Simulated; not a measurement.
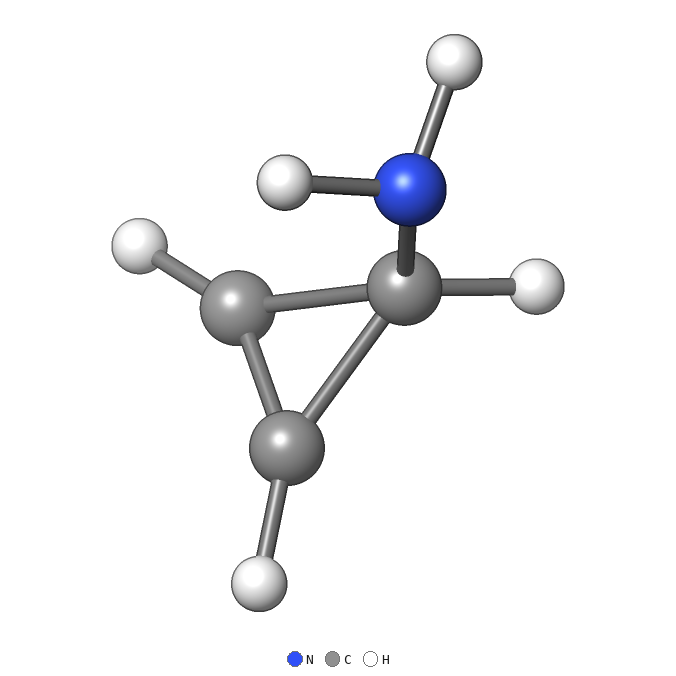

Figure made from data computed with an electronic-structure code.

Rendered structure (ball-and-stick style). Every bond is drawn as one stick, whatever its order.

What does the picture show?

Formula C₃H₅N. Its SMILES string is `NC1C=C1`. Independent rings (smallest set): 1 of 3 members. Among its groups: primary amine, alkene. The point group is C1. Coordination, clear cases only: 1 N trigonal pyramidal.

Time and hardware: the PBE0-D4/def2-TZVP relaxation behind this (9 atoms in its input) needed 21 s of wall time on 2 threads of Arm Neoverse V2. The host was shared, so the time is rough. The program was a development build.
